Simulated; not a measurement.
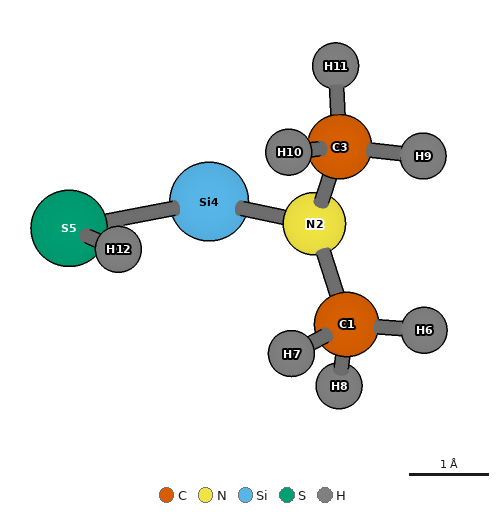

C2H7NSSi (coarse preliminary run), before the relaxation. A ball-and-stick model, seen at a tilt.

The start comes from a force field.

The calculation used RKS PBE-D4/def2-SVP.

The input:
```yaml
crystal:
  periodic: [false, false, false]
  atoms:
    - {symbol: C, position_ang: [-0.990300, 0.004400, 0.898600]}
    - {symbol: N, position_ang: [-0.317200, -0.606500, -0.212100]}
    - {symbol: C, position_ang: [1.053500, -0.794800, 0.177400]}
    - {symbol: Si, position_ang: [-0.680300, -0.345300, -1.863100]}
    - {symbol: S, position_ang: [-0.125300, 1.621300, -2.374400]}
    - {symbol: H, position_ang: [-0.875900, -0.457300, 1.835600]}
    - {symbol: H, position_ang: [-0.701300, 1.095800, 1.013200]}
    - {symbol: H, position_ang: [-2.083500, 0.050800, 0.708500]}
    - {symbol: H, position_ang: [1.158400, -1.264100, 1.214600]}
    - {symbol: H, position_ang: [1.628300, 0.157900, 0.262200]}
    - {symbol: H, position_ang: [1.606200, -1.453800, -0.487300]}
    - {symbol: H, position_ang: [0.404300, 1.936500, -1.139400]}
basis:
  gaussian: {orbitals: def2-SVP}
hamiltonian: {xc: pbe, dispersion: d4}
relax: {f_tol: 0.03, max_steps: 200}
```

> What does the optimiser find from here?

The atom that moves furthest after the best rigid fit is H12 (1.88 Å). By element the largest moves are H 1.88 Å, Si 1.03 Å, S 1.02 Å, N 0.65 Å, C 0.52 Å. Near-neighbour distances that change, for instance: Si4–S5 2.106 → 2.196 Å, C1–H6 1.051 → 1.113 Å, N2–Si4 1.711 → 1.760 Å, C3–H9 1.143 → 1.114 Å. Bond angles that change, for instance: Si4–S5–H12 95.6° → 102.5°, N2–C1–H6 116.9° → 110.5°, C1–N2–Si4 125.6° → 131.9°. Over 19 accepted moves (20 points after the start) the energy falls by 1.099 eV. Largest force component: 2.5 eV/Å at the start, 0.018 eV/Å at the end. The line search rejected the trial step at point 14 of the run, counted from 0. The run took roughly 110 core-seconds on a shared host.

The structure at the end:

```xyz
12

C    -0.6712    0.3948    0.7538
N     0.2109   -0.2362   -0.2094
C     1.1901   -1.1181    0.4181
Si    0.3184   -0.1151   -1.9623
S    -1.1229    1.4484   -2.5102
H    -1.0838   -0.3614    1.4594
H    -0.1427    1.1633    1.3646
H    -1.5320    0.8795    0.2544
H     0.6929   -1.9275    1.0004
H     1.8558   -0.5603    1.1164
H     1.8303   -1.5916   -0.3550
H    -1.4690    1.9690   -1.2963
```

After the run, drawn alike:

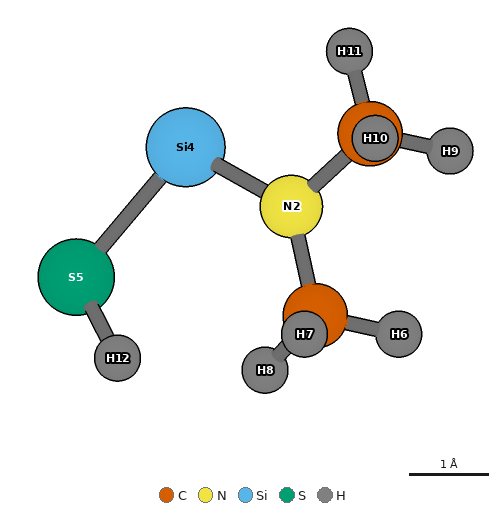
